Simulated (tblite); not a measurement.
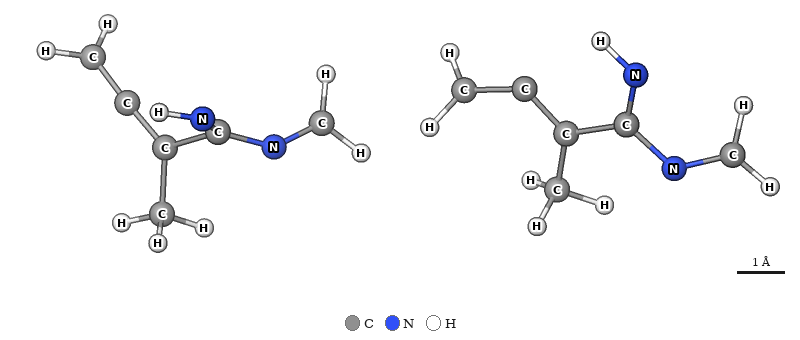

Two geometries of C6H8N2 (charge +1, multiplicity 2), drawn at one scale. One is the start of a relaxation, the other its converged end. Style: ball-and-stick. Shown at a tilt.

Computed with GFN2-xTB geometry optimisation, gas phase in tblite 0.8.0. 

> Which one is relaxed?

The left one is the relaxed one. After 182 geometry steps the energy has fallen by 2.155 eV. An H atom moves most after the best rigid fit: 2.01 Å. By element the largest moves are H 2.01 Å, N 1.36 Å, C 1.01 Å. Among the contacts that change: C–C 1.434 → 1.293 Å, C–N 1.401 → 1.316 Å, C–N 1.308 → 1.256 Å, C–C 1.486 → 1.536 Å. Among the angles between lasting bonds that change: C–C–C 123.1° → 175.8°, C–N–C 124.2° → 141.0°, N–C–H 126.7° → 117.8°. Groups turn about C–C by about 65°, C–N by about 50°, C–C by about 35°. Cost: 1.2 s on 1 thread of Arm Neoverse V1 (shared host).
